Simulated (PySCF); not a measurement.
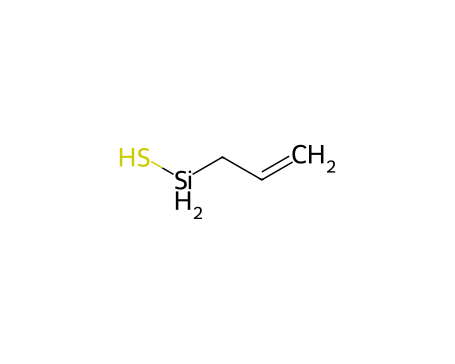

The drawing above gives the connectivity. The geometry was computed by an optimisation with PBE0-D3(BJ)/def2-SVP. No frequency run is at hand to confirm it as a minimum.

Describe the 3D structure.

It has 13 atoms: 3 carbon, 8 hydrogen, 1 sulfur and 1 silicon (C3H8SSi). As SMILES it reads `C=CC[SiH2]S`. It has no ring. Among its groups: alkene, Si–H bond. The point group is C1. Coordination: 2 C trigonal planar; 1 C tetrahedral; 1 Si tetrahedral; 1 S bent.

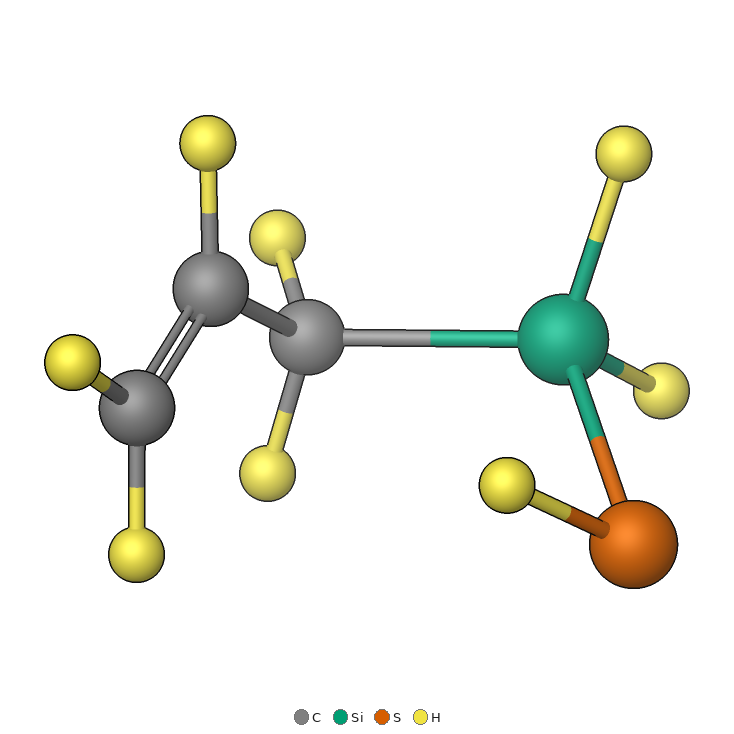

Cost: the PBE0-D3(BJ)/def2-SVP geometry optimisation behind this (13 atoms in its input) took 53 s on one thread of Arm Neoverse V1, with a peak memory of 0.52 GiB. The host was shared with other jobs.
